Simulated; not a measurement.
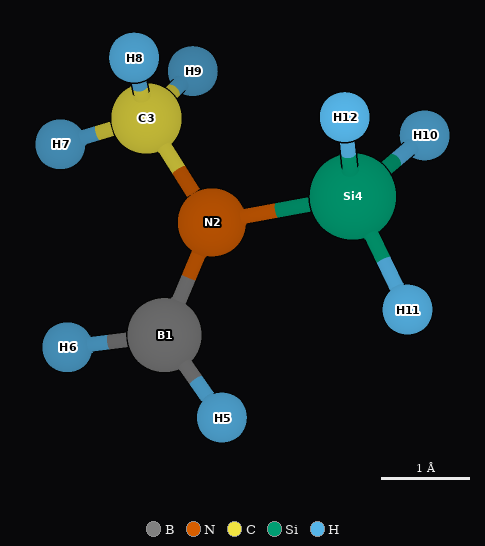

*The input geometry (ball-and-stick view, seen at a tilt; atoms are numbered from 1 in the order of the input).*

# CH$_{8}$BNSi (charge +1): geometry relaxation (part 1 of 2)

CH$_{8}$BNSi, charge +1, multiplicity 2, computed with PBE0/def2-SVP, UKS.

The geometry comes from this level: PBE0-D4/def2-TZVP. Figures and captions count atoms from 1; the log counts them from 0 in places.

Input file
```yaml
crystal:
  periodic: [false, false, false]
  atoms:
    - {symbol: B, position_ang: [0.889800, 0.833600, 1.104200]}
    - {symbol: "N", position_ang: [0.070800, 0.136300, 0.215000]}
    - {symbol: C, position_ang: [-1.362600, -0.009500, 0.440600]}
    - {symbol: Si, position_ang: [0.692900, -0.617800, -1.237300]}
    - {symbol: H, position_ang: [2.061000, 0.924100, 0.872700]}
    - {symbol: H, position_ang: [0.404800, 1.328800, 2.083400]}
    - {symbol: H, position_ang: [-1.643400, 0.494400, 1.365400]}
    - {symbol: H, position_ang: [-1.938000, 0.428000, -0.381600]}
    - {symbol: H, position_ang: [-1.644100, -1.064500, 0.520900]}
    - {symbol: H, position_ang: [0.397600, -2.076100, -1.200500]}
    - {symbol: H, position_ang: [2.150200, -0.383200, -1.324900]}
    - {symbol: H, position_ang: [-0.002200, -0.049200, -2.424100]}
basis:
  gaussian: {orbitals: def2-SVP}
total_charge: 1
magnetization: {spin_polarized: true, initial_magnetization: 1}
hamiltonian: {xc: pbe0}
relax: {}
```

Hardware: 1 thread of AMD EPYC (Zen 3), 32 GiB of memory available, shared host.

Launched with:
```bash
dft run job.yaml --threads 1 --pin off --max-ram 3480MiB --events-out events.jsonl --progress --plain --runs-dir runs
```

The program's output
```
The last accepted step is kept in runs//last_step.txt (removed where the run ends without a failure and the disk answers)
Functional definition: PBE0
  name "PBE0"
  parameter a = 0.25
  parameter kappa = 0.804
  parameter beta = 0.06672455060314922
  exchange = (1 - a)*pbe_x(kappa = kappa, mu = beta*pi^2/3) + a*exact_x
  correlation = pbe_c(beta = beta)
1104 factors; integrals over basis functions are off by at most 4.5e-4 eV
mean field evaluation 1: about -11175.5804 eV, gradient 5.1e1 eV
mean field evaluation 2: about -11141.0725 eV, gradient 9.3e1 eV
mean field evaluation 4: about -11189.3912 eV, gradient 8.5e0 eV
mean field evaluation 8: about -11189.7558 eV, gradient 1.4e-1 eV
mean field evaluation 16: about -11189.7560 eV, gradient 1.7e-4 eV
mean field -11189.75598169 eV, -411.2159476381 hartree, gradient 2.2e-5 eV, S^2 0.756099; 2 other end points of the search recorded, 0 dependent functions left out
the calculation of the forces begins
reference -11189.75600900 eV, -411.2159486416 hartree; 20, 19 occupied and 80, 81 virtual orbitals, 1104 factors
relax step   1: F+E_penalty+E_count = -11189.75598169 eV  Δ(F+E_penalty+E_count) = +0.000e0 eV  max|allowed force component| = 3.806e0 eV/Å  Δτ_max = 0.0000 Å  (53 SCF iters, accepted)
these checks for a lower state are left out or cut short: starts, cluster_reference, orbital_swaps, neighbouring_geometries, increment
1104 factors; integrals over basis functions are off by at most 4.8e-4 eV
mean field evaluation 32: about -11190.0772 eV, gradient 2.4e-5 eV
mean field -11190.07724379 eV, -411.2277538024 hartree, gradient 2.4e-5 eV, S^2 0.755672; 0 other end points of the search recorded, 0 dependent functions left out
[... from here on the field's lines of each further geometry are left out, up to the last ...]
relax step   2: F+E_penalty+E_count = -11190.07724379 eV  Δ(F+E_penalty+E_count) = -3.213e-1 eV  max|allowed force component| = 1.819e0 eV/Å  Δτ_max = 0.0691 Å  (33 SCF iters, accepted)
relax step   3: F+E_penalty+E_count = -11190.18559251 eV  Δ(F+E_penalty+E_count) = -1.083e-1 eV  max|allowed force component| = 3.199e-1 eV/Å  Δτ_max = 0.0631 Å  (35 SCF iters, accepted)
relax step   4: F+E_penalty+E_count = -11190.17516245 eV  Δ(F+E_penalty+E_count) = +1.043e-2 eV  max|allowed force component| = 4.166e-1 eV/Å  Δτ_max = 0.0958 Å  (34 SCF iters, rejected (line search))
relax step   5: F+E_penalty+E_count = -11190.19297269 eV  Δ(F+E_penalty+E_count) = -7.380e-3 eV  max|allowed force component| = 4.865e-2 eV/Å  Δτ_max = 0.0234 Å  (34 SCF iters, accepted)
relax step   6: F+E_penalty+E_count = -11190.19314309 eV  Δ(F+E_penalty+E_count) = -1.704e-4 eV  max|allowed force component| = 1.511e-2 eV/Å  Δτ_max = 0.0063 Å  (29 SCF iters, accepted)
relax step   7: F+E_penalty+E_count = -11190.19427113 eV  Δ(F+E_penalty+E_count) = -1.128e-3 eV  max|allowed force component| = 6.543e-2 eV/Å  Δτ_max = 0.0505 Å  (34 SCF iters, accepted)
relax step   8: F+E_penalty+E_count = -11190.21915112 eV  Δ(F+E_penalty+E_count) = -2.488e-2 eV  max|allowed force component| = 3.797e-1 eV/Å  Δτ_max = 0.2000 Å  (33 SCF iters, accepted)
relax step   9: F+E_penalty+E_count = -11190.24567138 eV  Δ(F+E_penalty+E_count) = -2.652e-2 eV  max|allowed force component| = 6.892e-1 eV/Å  Δτ_max = 0.1955 Å  (33 SCF iters, accepted)
relax step  10: F+E_penalty+E_count = -11190.31287279 eV  Δ(F+E_penalty+E_count) = -6.720e-2 eV  max|allowed force component| = 6.050e-1 eV/Å  Δτ_max = 0.2000 Å  (33 SCF iters, accepted)
relax step  11: F+E_penalty+E_count = -11190.37303314 eV  Δ(F+E_penalty+E_count) = -6.016e-2 eV  max|allowed force component| = 6.757e-1 eV/Å  Δτ_max = 0.1931 Å  (32 SCF iters, accepted)
relax step  12: F+E_penalty+E_count = -11190.43965023 eV  Δ(F+E_penalty+E_count) = -6.662e-2 eV  max|allowed force component| = 2.696e-1 eV/Å  Δτ_max = 0.1999 Å  (32 SCF iters, accepted)
relax step  13: F+E_penalty+E_count = -11190.46152684 eV  Δ(F+E_penalty+E_count) = -2.188e-2 eV  max|allowed force component| = 7.037e-2 eV/Å  Δτ_max = 0.1998 Å  (31 SCF iters, accepted)
relax step  14: F+E_penalty+E_count = -11190.46450617 eV  Δ(F+E_penalty+E_count) = -2.979e-3 eV  max|allowed force component| = 3.656e-1 eV/Å  Δτ_max = 0.1610 Å  (31 SCF iters, accepted)
relax step  15: F+E_penalty+E_count = -11190.46712203 eV  Δ(F+E_penalty+E_count) = -2.616e-3 eV  max|allowed force component| = 2.046e-1 eV/Å  Δτ_max = 0.0340 Å  (31 SCF iters, accepted)
relax step  16: F+E_penalty+E_count = -11190.46866069 eV  Δ(F+E_penalty+E_count) = -1.539e-3 eV  max|allowed force component| = 1.443e-1 eV/Å  Δτ_max = 0.0367 Å  (32 SCF iters, accepted)
relax step  17: F+E_penalty+E_count = -11190.46586172 eV  Δ(F+E_penalty+E_count) = +2.799e-3 eV  max|allowed force component| = 1.828e-1 eV/Å  Δτ_max = 0.0435 Å  (30 SCF iters, rejected (line search))
the calculation of the forces begins
reference -11190.46982120 eV, -411.2421807561 hartree; 20, 19 occupied and 80, 81 virtual orbitals, 1104 factors
relax step  18: F+E_penalty+E_count = -11190.46979337 eV  Δ(F+E_penalty+E_count) = -1.133e-3 eV  max|allowed force component| = 6.065e-3 eV/Å  Δτ_max = 0.0152 Å  (26 SCF iters, accepted)
1104 factors; integrals over basis functions are off by at most 5.2e-4 eV
mean field evaluation 160: about -11190.4698 eV, gradient 7.5e-5 eV
```

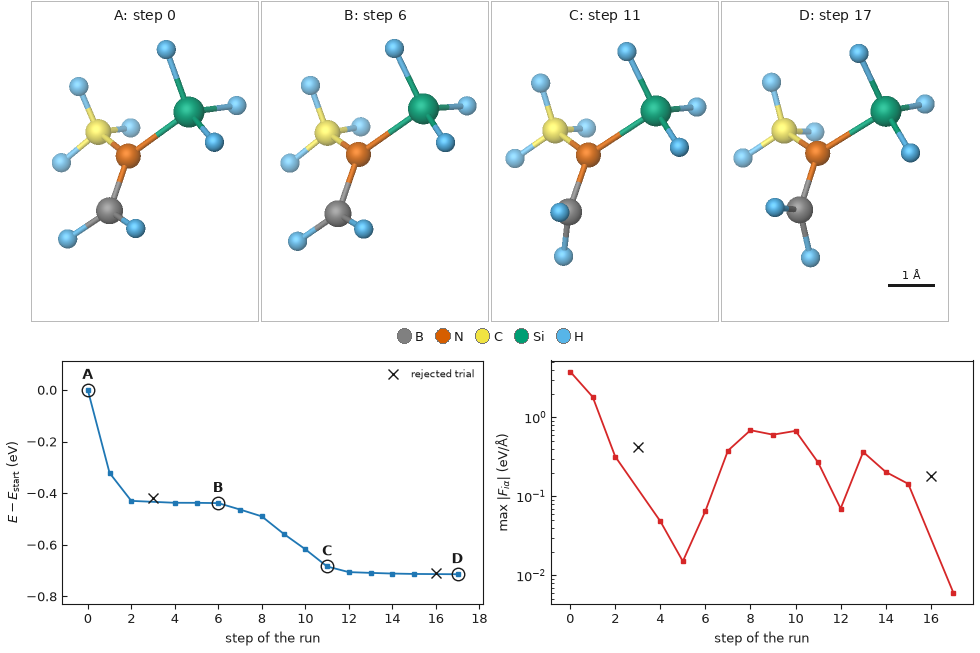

*Frames of the relaxation (ball-and-stick view, seen at a tilt) above the curves, on which the letters mark them (the first geometry is step 0 here and step 1 in the log).*

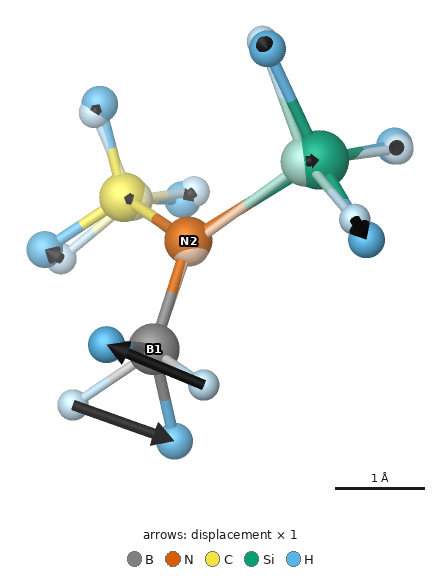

*Start (faint) and end (solid) with the displacements as black arrows, at true length (ball-and-stick view, seen at a tilt). The two geometries are laid on each other by the best rigid fit.*

After 17 geometry steps the energy has fallen by 0.714 eV. The largest force component goes from 3.8 to 0.0061 eV/Å. The line search rejected the trial steps at points 3, 16 (counted from 0) and went back. H6 moves most after the best rigid fit: 1.23 Å. Largest moves by element: H 1.23 Å, Si 0.15 Å, C 0.10 Å, N 0.07 Å, B 0.03 Å. Distances before and after: N2–Si4 1.751 → 1.864 Å, B1–N2 1.396 → 1.446 Å, C3–H9 1.095 → 1.107 Å, B1–H5 1.197 → 1.209 Å. Among the angles that change: H10–Si4–H12 107.5° → 114.7°, N2–Si4–H10 109.3° → 103.3°, C3–N2–Si4 115.8° → 120.8°. (Atoms are counted from 1 in the order of the input.)

```
mean field -11190.46979337 eV, -411.2421797334 hartree, gradient 2.3e-5 eV, S^2 0.756290; 1 other end points of the search recorded, 0 dependent functions left out
the calculation of the forces begins
reference -11190.46982120 eV, -411.2421807561 hartree; 20, 19 occupied and 80, 81 virtual orbitals, 1104 factors
Total energy: -11190.46982120 eV, -411.2421807561 hartree
Atom 0 at     0.894994     0.839583     1.079944 Å, force    -0.004295    -0.006065     0.001964 eV/Å
Atom 1 at     0.016422     0.132176     0.175294 Å, force     0.005760     0.000306    -0.001733 eV/Å
Atom 2 at    -1.410157     0.104988     0.412394 Å, force    -0.002505    -0.001942     0.002306 eV/Å
Atom 3 at     0.760267    -0.775276    -1.273426 Å, force    -0.000671    -0.004402    -0.001183 eV/Å
Atom 4 at     1.392287     1.880428     0.716896 Å, force     0.002061     0.004841    -0.000485 eV/Å
Atom 5 at     1.113518     0.353511     2.166483 Å, force    -0.000004     0.001923     0.001630 eV/Å
Atom 6 at    -1.707050     0.755110     1.245590 Å, force     0.001707     0.004482     0.000229 eV/Å
Atom 7 at    -1.945015     0.403018    -0.506129 Å, force    -0.004694    -0.003085    -0.000921 eV/Å
Atom 8 at    -1.712578    -0.936097     0.637368 Å, force     0.000067     0.001831    -0.000641 eV/Å
Atom 9 at     0.228576    -2.150985    -1.124255 Å, force     0.000365     0.001359    -0.003623 eV/Å
Atom 10 at     2.218901    -0.633979    -1.056449 Å, force     0.000989     0.000317    -0.001589 eV/Å
Atom 11 at     0.226635    -0.027576    -2.439910 Å, force     0.001220     0.000434     0.004047 eV/Å
Dipole moment:    -0.131936     0.087279     0.161641 e Å
```

Trajectory as extended XYZ (Å, eV, eV/Å), 18 frames, from step=1 to step=18
```
12
Properties=species:S:1:pos:R:3:forces:R:3 step=1 energy=-11189.75598
B     0.8898    0.8336    1.1042    2.2908   2.0995   2.7349
N     0.0708    0.1363    0.2150   -3.8056  -1.6705  -1.5268
C    -1.3626   -0.0095    0.4406    0.8993   0.6588   0.7967
Si    0.6929   -0.6178   -1.2373    1.6557  -0.7824  -1.8375
H     2.0610    0.9241    0.8727   -0.0025  -0.0550  -0.0909
H     0.4048    1.3288    2.0834   -0.0739  -0.0444  -0.0494
H    -1.6434    0.4944    1.3654   -0.0641   0.1238   0.2268
H    -1.9380    0.4280   -0.3816   -0.1594   0.0304  -0.5137
H    -1.6441   -1.0645    0.5209   -0.0540  -0.4979  -0.1922
H     0.3976   -2.0761   -1.2005   -0.2935  -0.1436   0.2556
H     2.1502   -0.3832   -1.3249   -0.0314   0.0829   0.1482
H    -0.0022   -0.0492   -2.4241   -0.3614   0.1984   0.0483
12
Properties=species:S:1:pos:R:3:forces:R:3 step=2 energy=-11190.07724
B     0.9056    0.8498    1.1261    0.9684   0.8913   1.1624
N     0.0600    0.1191    0.1903   -1.8193  -0.4244  -0.1114
C    -1.3592   -0.0095    0.4394    0.5909   0.2868   0.2797
Si    0.7339   -0.6351   -1.2795    0.4288  -0.6675  -1.2457
H     2.0758    0.9355    0.8865   -0.0143  -0.0483  -0.0757
H     0.4028    1.3375    2.0987   -0.0825  -0.0457  -0.0483
H    -1.6426    0.4968    1.3688   -0.0145   0.0086   0.0195
H    -1.9289    0.4123   -0.4091   -0.0740  -0.0433  -0.1480
H    -1.6353   -1.0788    0.4930   -0.0568  -0.1303  -0.0950
H     0.3406   -2.0802   -1.1619    0.0585   0.1363   0.0812
H     2.1881   -0.3722   -1.3190   -0.0654   0.0082   0.0348
H    -0.0640   -0.0302   -2.3995    0.0799   0.0284   0.1464
12
Properties=species:S:1:pos:R:3:forces:R:3 step=3 energy=-11190.18559
B     0.9137    0.8691    1.1557    0.1812   0.1032   0.1117
N     0.0396    0.1129    0.1863   -0.3199   0.0521   0.1923
C    -1.3609    0.0007    0.4565    0.2791   0.0222  -0.0583
Si    0.7411   -0.6664   -1.3338   -0.1320  -0.2148  -0.3124
H     2.0807    0.9429    0.8970   -0.0237  -0.0142  -0.0164
H     0.3853    1.3456    2.1190   -0.0323  -0.0195  -0.0210
H    -1.6420    0.5082    1.3869   -0.0264  -0.0177  -0.0207
H    -1.9374    0.4043   -0.4040   -0.0355  -0.0222   0.0098
H    -1.6460   -1.0733    0.4906   -0.0413   0.0066  -0.0081
H     0.3635   -2.1043   -1.1535    0.0469   0.1516  -0.0307
H     2.1897   -0.3885   -1.3467    0.0118   0.0303   0.0463
H    -0.0504   -0.0063   -2.4202    0.0920  -0.0776   0.1074
12
Properties=species:S:1:pos:R:3:forces:R:3 step=4 energy=-11190.17516 accepted=F
B     0.9552    0.8706    1.1449   -0.4166  -0.0197   0.1081
N     0.0231    0.1211    0.2051    0.1024  -0.1628  -0.3060
C    -1.3732   -0.0044    0.4510    0.0229   0.1426   0.2252
Si    0.7284   -0.6713   -1.3379    0.0843   0.1249   0.1830
H     2.1122    0.9257    0.8553    0.0236  -0.0258  -0.0557
H     0.4441    1.3505    2.1134    0.0092   0.0346   0.0563
H    -1.6911    0.4937    1.3745    0.0478   0.0343   0.0412
H    -1.9586    0.3909   -0.4091    0.0882  -0.0116  -0.0305
H    -1.6681   -1.0774    0.4841    0.0849   0.0029  -0.0383
H     0.3750   -2.1002   -1.1603   -0.0157  -0.0811  -0.0072
H     2.1663   -0.3442   -1.2651    0.0054  -0.0630  -0.1061
H    -0.0366   -0.0101   -2.4222   -0.0365   0.0246  -0.0700
```

Time and hardware: the run behind this (12 atoms in its input) took 3.4 min of wall time on one thread of AMD EPYC 7R43 (Zen 3). The machine was shared, and the program was a development build.
